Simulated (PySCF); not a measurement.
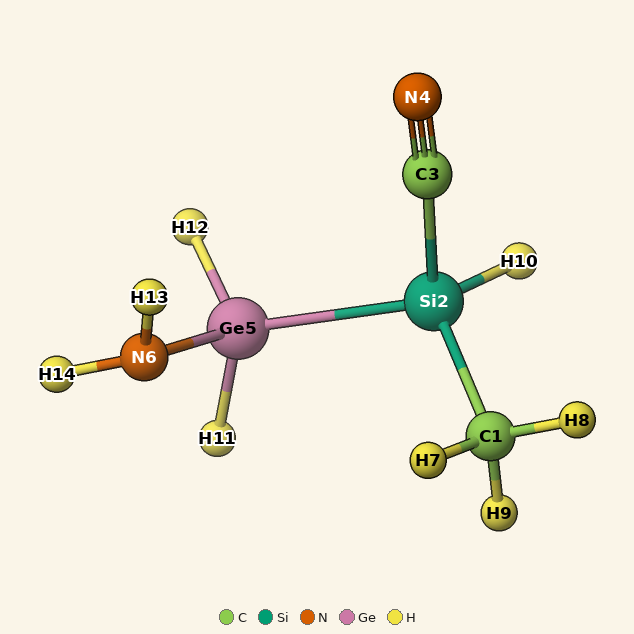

Computed geometry: GFN2-xTB optimisation. No frequency run is at hand to confirm it as a minimum. Properties computed with B3LYP/pcJ-1 (pcSseg-1 on Ge) indirect spin-spin coupling, non-relativistic, gas phase (PySCF 2.14.0). Isotopes: 13C, 1H, 15N, 29Si.

Give the spin–spin coupling constants of these pairs, with the number of bonds between them: Si2/H10, Si2/C3, N6/H13, Si2/H7, Si2/H8, Si2/H12, N4/H10, N6/H10.

```tsv
pair	bonds apart	J (Hz)
Si2, H10	1	−231.5
Si2, C3	1	−54.0
N6, H13	1	−72.8
Si2, H7	2	6.8
Si2, H8	2	6.6
Si2, H12	2	−26.5
N4, H10	3	−1.2
N6, H10	3	−4.3
```

The geometry is semi-empirical. Around Ge, Si such bond lengths and angles can be off by a tenth of an ångström or more and by several degrees, and values that hang on the shape move with them.

Time and hardware: the PySCF run behind this (14 atoms in its input) took 2.7 min on one thread of Arm Neoverse N1, with a peak memory of 1.1 GiB. The host was shared, so the time is rough.
